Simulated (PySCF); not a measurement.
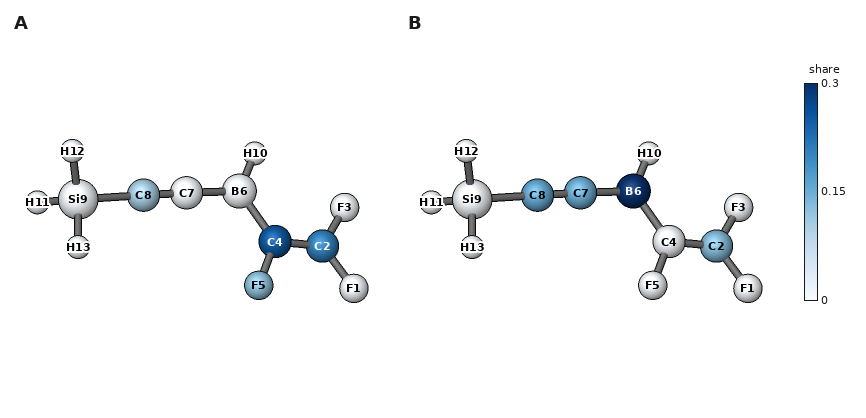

Each panel colours the atoms by their Löwdin share in one orbital (up to four of the largest shares; other atoms are shown as zero). The geometry was computed by an optimisation with GFN2-xTB. No frequency run is at hand to confirm it as a minimum. Method: CAM-B3LYP/def2-SVPD (PySCF 2.14.0).

The panels show the HOMO, LUMO, in some order. Which is which?

A: HOMO, −9.29 eV; C4 0.25, C2 0.21, F5 0.12, C8 0.10
B: LUMO, −1.80 eV; B6 0.30, C8 0.15, C7 0.15, C2 0.13

The geometry is semi-empirical. Around B, Si such bond lengths and angles can be off by a tenth of an ångström or more and by several degrees, and values that hang on the shape move with them.

Timing: the TDDFT CAM-B3LYP/def2-SVPD run behind this (13 atoms in its input) took 1.7 min of wall time on one thread of Arm Neoverse N1, with a peak memory of 1 GiB. The host was shared, so the time is rough.
